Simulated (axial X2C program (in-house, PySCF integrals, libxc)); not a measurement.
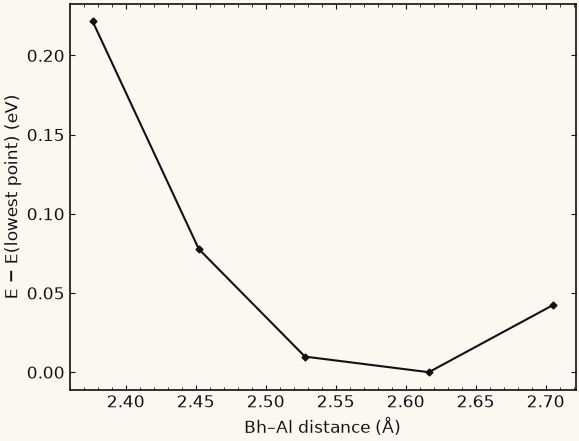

Figure 1. Energy at 5 bond lengths, for one set of occupations held fixed; the line joins the points. A polynomial of degree 3 through 5 points gives rₑ = 2.585 Å, ωₑ = 289.6 cm⁻¹ and Bₑ = 0.1028 cm⁻¹. The minimum lies 1.22 eV below Bh + Al, each computed as one determinant at the same level.

Relativistic diatomic calculation for BhAl

System: BhAl, single determinant with M_S = 2 and |Λ| = 0 (not the lowest found).
Method: PBE0, spin-free X2C-1e, Bh dyall-cv3z, Al dyall-v3z (cores contracted) (axial X2C program (in-house, PySCF integrals, libxc)).

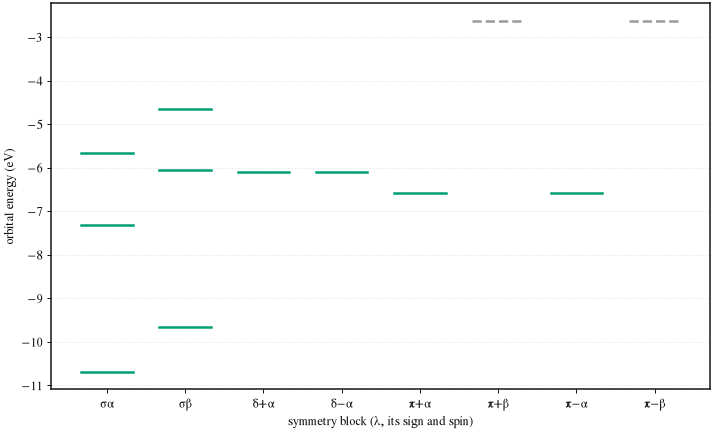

Figure 2. Orbital energies near the frontier at 2.53 Å, filled (solid) and empty (dashed); a label such as π−α means λ = −1 and α spin. The highest filled orbital (σβ; 66 % Bh d, 15 % Al p) lies at −4.64 eV, the lowest empty one (π+β; 46 % Bh d, 45 % Al p) at −2.63 eV.

These pictures come from the run below.

Input:
```
{"zs": [107, 13], "q": 0, "bas": ["dyall-cv3z", "dyall-v3z"], "levels": ["PBE0", "HF", "r2SCAN"], "cc": true, "r0": 2.67, "thr": -1.0, "nmax": 90, "npts": 10, "nst": 2, "ntry": 6}
```

The line is the task of a batch: nuclear charges, charge, bases, the levels to run, a first guess of the distance and further settings. This report covers PBE0 without spin-orbit coupling. The log is that of the reference distance 2.528 Å, started from orbitals converged before.

The run was one of a batch that the task file lists, launched with:
```bash
python <driver script> task.json out
```

Log:
```
spin-free X2C-1e  PBE0
basis functions 270  fitting functions 1249  grid points 5082
iter        total energy     max residual
   1     -41807.511670321     6.31e-06
   2     -41807.511670325     9.41e-06
   3     -41807.511670326     3.57e-06
converged
one-electron -56980.20477337  Coulomb 15553.08335090  exact exchange -164.66922336  xc functional -506.89408635  nuclear repulsion 291.17306186
```

The points of the curve:

```
R (Å)    E (hartree)  dipole (D; origin at the first atom, positive when the second is positive)  highest filled (eV)  lowest empty (eV)
2.376  −41807.503889                                                                       −0.63                −4.86              −2.84
2.452  −41807.509176                                                                       −0.45                −4.75              −2.72
2.528  −41807.511670                                                                       −0.25                −4.64              −2.63
2.616  −41807.512032                                                                        0.00                −4.52              −2.53
2.705  −41807.510479                                                                        0.27                −4.40              −2.46
```

Results in brief:

- outcome: converged
- bond length rₑ: 2.585 Å
- ωₑ: 289.6 cm⁻¹
- energy at the minimum: −41807.51216 hartree
- depth below the fragments: 1.22 eV
- largest ⟨S²⟩ along the curve: 6.09
- hardware: 1 thread of Arm Neoverse V2, 24 GiB of memory available, shared host
- wall time: 5 s

Notes:

To bear in mind: 5 of the 10 points asked for were kept.
